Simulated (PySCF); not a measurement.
**C₃H₈AsB: geometry relaxation**

System: C₃H₈AsB, SMILES B[AsH]CC=C.
Method: PBE0-D3(BJ)/def2-SVP geometry optimisation, gas phase (PySCF 2.14.0).

It belongs to a series of runs on one base structure; here: H on As replaced by allyl.

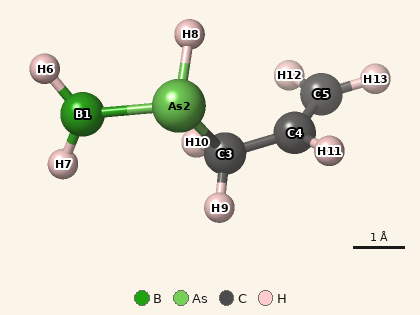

*The structure as given in the input (ball-and-stick view, seen at a tilt; atoms are numbered from 1 in the order of the input).*

### Summary

| quantity | value |
| --- | --- |
| outcome | converged |
| total energy | −2378.972184 hartree |
| dipole moment | 0.96 D |
| point group | C1 |
| hardware | 1 CPU thread, shared host |
| wall time | 82 s |
| peak memory | 0.52 GiB |

### Input file
```
{"job": {"xc": "PBE0", "basis": "def2-SVP", "d3": "d3bj", "grid": 1, "shake": 0.01, "kind": "geom"}, "charge": 0, "multiplicity": 1}
B      2.754400     0.111330     0.478100
As     1.241710     0.253430    -0.824050
C     -0.173870    -0.721040     0.251960
C     -1.481540    -0.339320    -0.191890
C     -2.354800     0.398400     0.501650
H      3.488660     1.022030     0.612020
H      2.953380    -0.865430     1.048640
H      0.824200     1.648840    -0.433680
H      0.026070    -1.779480     0.112960
H     -0.020870    -0.503540     1.331380
H     -1.806290    -0.697390    -1.165250
H     -2.090250     0.772630     1.500410
H     -3.354980     0.682650     0.131660
```

The first line tells a small driver script what to run in PySCF; the rest is the geometry in Å.

Run as:
```bash
OMP_NUM_THREADS=1 python <driver script> task.json out
```

### The program's output
```
step   0  E = -2378.96597306  max force = 0.037485
step   1  E = -2378.97152797  max force = 0.007556
step   2  E = -2378.97184113  max force = 0.002954
step   3  E = -2378.97194578  max force = 0.001417
step   4  E = -2378.97201881  max force = 0.003076
step   5  E = -2378.97208385  max force = 0.003038
step   6  E = -2378.97212054  max force = 0.001531
step   7  E = -2378.97213372  max force = 0.001348
step   8  E = -2378.97216203  max force = 0.001468
step   9  E = -2378.97217713  max force = 0.000686
step  10  E = -2378.97218426  max force = 0.000303
optimisation converged
```

### Trajectory as extended XYZ (Å, eV, eV/Å), 8 of the 11 frames kept, from step=0 to step=10
```
13
Properties=species:S:1:pos:R:3:forces:R:3 step=0 energy=-64734.96142
B     2.7544    0.1113    0.4781   -0.7749   0.8869  -0.9763
As    1.2417    0.2534   -0.8240    0.0702  -0.4184   0.3905
C    -0.1739   -0.7210    0.2520    1.6919   0.2564   0.9768
C    -1.4815   -0.3393   -0.1919   -1.9275   0.4050  -0.2667
C    -2.3548    0.3984    0.5017   -0.1644   0.3179   0.2628
H     3.4887    1.0220    0.6120    0.4916   0.5899   0.0299
H     2.9534   -0.8654    1.0486    0.2306  -1.4273   0.7540
H     0.8242    1.6488   -0.4337   -0.0708   0.2278  -0.0018
H     0.0261   -1.7795    0.1130    0.1525  -0.5043  -0.2121
H    -0.0209   -0.5035    1.3314   -0.0652  -0.0069  -0.4175
H    -1.8063   -0.6974   -1.1652    0.0212  -0.1053  -0.4486
H    -2.0903    0.7726    1.5004   -0.0391  -0.0111  -0.0741
H    -3.3550    0.6826    0.1317    0.3841  -0.2106  -0.0170
13
Properties=species:S:1:pos:R:3:forces:R:3 step=1 energy=-64735.11258
B     2.5087   -0.0821    0.2708    0.1070  -0.2456   0.2081
As    0.9710    0.0615   -0.9573   -0.1391   0.1860   0.0652
C    -0.4764   -0.9047    0.0136   -0.3796  -0.0962  -0.2006
C    -1.8276   -0.5210   -0.5099    0.3885  -0.0168   0.1681
C    -2.7136    0.2248    0.1540   -0.0525  -0.0601  -0.0708
H     3.3030    0.8230    0.3470    0.0154   0.0086  -0.0395
H     2.7262   -1.1264    0.8599   -0.0424   0.1885  -0.1320
H     0.5455    1.4861   -0.6228    0.0383  -0.0876  -0.0759
H    -0.2726   -1.9748   -0.1620    0.0041   0.0590   0.0124
H    -0.4137   -0.7167    1.0899    0.0711   0.0523   0.1172
H    -2.0702   -0.8585   -1.5218   -0.0155  -0.0323  -0.1127
H    -2.5152    0.5919    1.1651    0.0165   0.0216   0.0281
H    -3.6761    0.4825   -0.2947   -0.0119   0.0226   0.0325
13
Properties=species:S:1:pos:R:3:forces:R:3 step=3 energy=-64735.12395
B     2.5331   -0.1007    0.2615   -0.0277   0.0503  -0.0729
As    0.9566    0.0936   -0.9166    0.0488  -0.0243   0.0666
C    -0.4906   -0.8844    0.0450    0.0398   0.0186   0.0431
C    -1.8211   -0.5174   -0.5042   -0.0580  -0.0061  -0.0379
C    -2.7427    0.2060    0.1369   -0.0149   0.0050  -0.0033
H     3.3566    0.7816    0.2983   -0.0098  -0.0017  -0.0052
H     2.7467   -1.1500    0.8152    0.0053  -0.0599   0.0231
H     0.5526    1.5179   -0.5937   -0.0111   0.0224   0.0031
H    -0.2673   -1.9486   -0.1281    0.0227  -0.0180   0.0141
H    -0.4266   -0.6874    1.1245   -0.0144   0.0112  -0.0390
H    -2.0300   -0.8565   -1.5282    0.0023   0.0258   0.0299
H    -2.5817    0.5765    1.1552    0.0280  -0.0213  -0.0142
H    -3.6966    0.4548   -0.3340   -0.0111  -0.0020  -0.0073
13
Properties=species:S:1:pos:R:3:forces:R:3 step=4 energy=-64735.12593
B     2.5482   -0.1134    0.2488   -0.0254   0.0780  -0.0493
As    0.9541    0.1117   -0.8907   -0.0075  -0.0150   0.0234
C    -0.4976   -0.8659    0.0648    0.1582   0.0046   0.0114
C    -1.8213   -0.5165   -0.5058   -0.1354  -0.0019  -0.0703
C    -2.7608    0.1936    0.1234    0.0100   0.0141   0.0341
H     3.3846    0.7571    0.2727   -0.0068  -0.0049  -0.0006
H     2.7576   -1.1720    0.7835    0.0202  -0.0813   0.0309
H     0.5577    1.5384   -0.5684    0.0060   0.0095   0.0086
H    -0.2578   -1.9286   -0.0959    0.0051  -0.0221   0.0205
H    -0.4436   -0.6561    1.1417   -0.0324   0.0118  -0.0163
H    -2.0108   -0.8568   -1.5329    0.0106   0.0191   0.0243
H    -2.6081    0.5581    1.1449   -0.0081   0.0017  -0.0064
H    -3.7132    0.4363   -0.3542    0.0055  -0.0135  -0.0103
13
Properties=species:S:1:pos:R:3:forces:R:3 step=6 energy=-64735.12870
B     2.5837   -0.1479    0.2070    0.0041  -0.0351   0.0367
As    0.9488    0.1644   -0.8355   -0.0501   0.0162  -0.0572
C    -0.5031   -0.8112    0.1098    0.0787  -0.0193  -0.0379
C    -1.8249   -0.5175   -0.5048   -0.0064   0.0161   0.0438
C    -2.8051    0.1603    0.0972   -0.0227  -0.0005  -0.0181
H     3.4481    0.6938    0.2220   -0.0002   0.0047   0.0006
H     2.7893   -1.2448    0.6724    0.0048   0.0216  -0.0108
H     0.5885    1.5943   -0.4885    0.0182  -0.0049   0.0193
H    -0.2304   -1.8730   -0.0041   -0.0115   0.0021   0.0162
H    -0.4861   -0.5615    1.1787   -0.0174   0.0049   0.0134
H    -1.9722   -0.8690   -1.5335    0.0024  -0.0058  -0.0074
H    -2.6948    0.5368    1.1194    0.0022   0.0009   0.0005
H    -3.7529    0.3608   -0.4083   -0.0020  -0.0008   0.0012
13
Properties=species:S:1:pos:R:3:forces:R:3 step=7 energy=-64735.12906
B     2.5934   -0.1612    0.1865    0.0108  -0.0551   0.0460
As    0.9462    0.1853   -0.8248   -0.0296   0.0244  -0.0678
C    -0.4984   -0.7909    0.1245   -0.0693   0.0158   0.0250
C    -1.8254   -0.5165   -0.4942    0.0354  -0.0248  -0.0488
C    -2.8253    0.1493    0.0880    0.0516  -0.0106   0.0350
H     3.4644    0.6736    0.2092    0.0005   0.0050  -0.0041
H     2.7989   -1.2713    0.6220   -0.0037   0.0427  -0.0147
H     0.6072    1.6138   -0.4522    0.0116  -0.0062   0.0201
H    -0.2199   -1.8530    0.0267   -0.0078   0.0095   0.0028
H    -0.4910   -0.5290    1.1909    0.0104   0.0031   0.0159
H    -1.9590   -0.8781   -1.5212   -0.0020  -0.0145  -0.0257
H    -2.7318    0.5367    1.1077   -0.0160   0.0123   0.0099
H    -3.7704    0.3270   -0.4313    0.0081  -0.0017   0.0064
13
Properties=species:S:1:pos:R:3:forces:R:3 step=9 energy=-64735.13024
B     2.5852   -0.1603    0.1817   -0.0018   0.0025   0.0005
As    0.9408    0.1920   -0.8406    0.0080   0.0037  -0.0230
C    -0.4963   -0.7869    0.1195   -0.0353  -0.0119   0.0072
C    -1.8254   -0.5243   -0.4974    0.0268   0.0014   0.0181
C    -2.8183    0.1445    0.0932   -0.0117  -0.0013  -0.0145
H     3.4534    0.6774    0.2164   -0.0006   0.0001  -0.0027
H     2.7905   -1.2689    0.6154   -0.0004  -0.0031   0.0040
H     0.6124    1.6161   -0.4422    0.0005   0.0025   0.0109
H    -0.2149   -1.8485    0.0291    0.0139   0.0010  -0.0016
H    -0.4871   -0.5183    1.1848    0.0044   0.0032  -0.0085
H    -1.9662   -0.8960   -1.5206   -0.0018   0.0019   0.0075
H    -2.7157    0.5414    1.1087    0.0020  -0.0027  -0.0007
H    -3.7695    0.3173   -0.4161   -0.0038   0.0029   0.0026
13
Properties=species:S:1:pos:R:3:forces:R:3 step=10 energy=-64735.13044
B     2.5842   -0.1624    0.1704   -0.0032   0.0156  -0.0079
As    0.9366    0.2035   -0.8446    0.0090   0.0008  -0.0009
C    -0.4944   -0.7790    0.1233   -0.0081  -0.0105   0.0053
C    -1.8250   -0.5284   -0.4936    0.0013   0.0001   0.0061
C    -2.8226    0.1370    0.0930   -0.0077   0.0034  -0.0046
H     3.4550    0.6725    0.2092   -0.0003  -0.0010  -0.0024
H     2.7871   -1.2736    0.5975    0.0007  -0.0128   0.0065
H     0.6188    1.6241   -0.4242   -0.0014   0.0025   0.0023
H    -0.2052   -1.8390    0.0389    0.0091  -0.0003  -0.0024
H    -0.4842   -0.5035    1.1868    0.0008   0.0022  -0.0066
H    -1.9639   -0.9071   -1.5145   -0.0008   0.0032   0.0063
H    -2.7225    0.5400    1.1064    0.0019  -0.0024  -0.0018
H    -3.7750    0.3015   -0.4168   -0.0013  -0.0010   0.0002
```

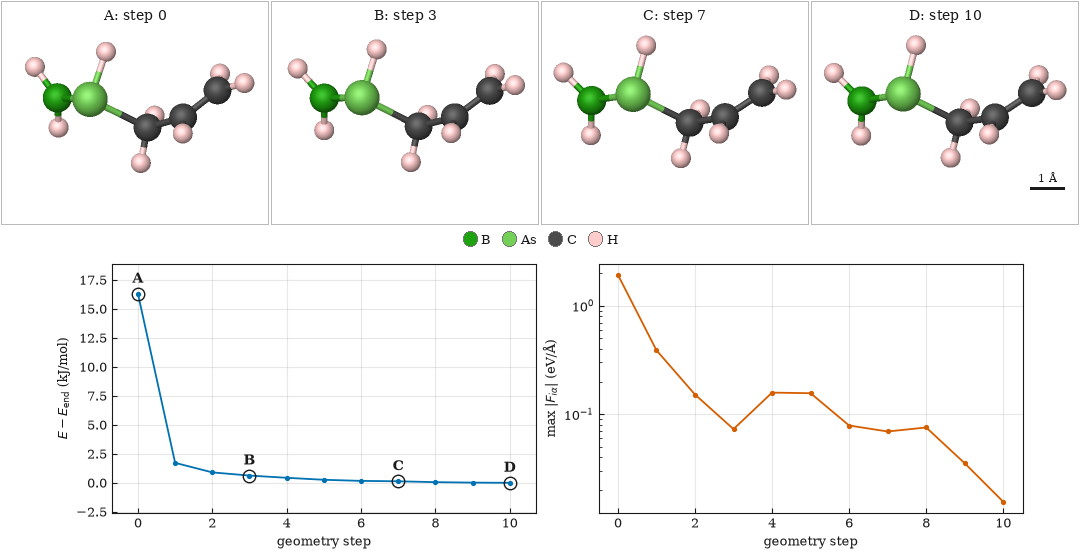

*Frames of the relaxation (ball-and-stick view, seen at a tilt) above the curves, on which the letters mark them (steps are counted from 0).*

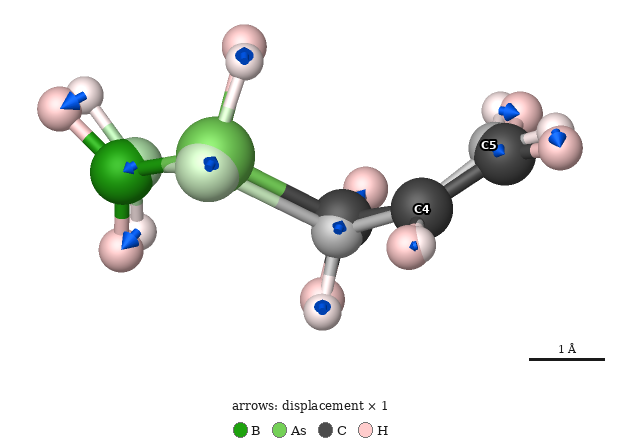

*Start (faint) and end (solid) with the displacements as blue arrows, at true length (ball-and-stick view, seen at a tilt). The two geometries are laid on each other by the best rigid fit.*

The atom that moves furthest after the best rigid fit is H6 (0.39 Å). Largest moves by element: H 0.39 Å, As 0.26 Å, C 0.20 Å, B 0.19 Å. Distances before and after: B1–H7 1.149 → 1.208 Å, C3–C4 1.433 → 1.488 Å, As2–C3 2.028 → 1.987 Å, B1–As2 2.001 → 1.969 Å. Among the angles that change: B1–As2–C3 98.5° → 105.0°, B1–As2–H8 96.1° → 101.9°, C3–As2–H8 96.5° → 100.2°. Over 10 geometry steps the energy falls by 16.3 kJ/mol. The largest force component goes from 1.9 to 0.016 eV/Å. (Atoms are counted from 1 in the order of the input.)

Hardware used: one thread of Arm Neoverse V2. The machine was shared with other jobs.
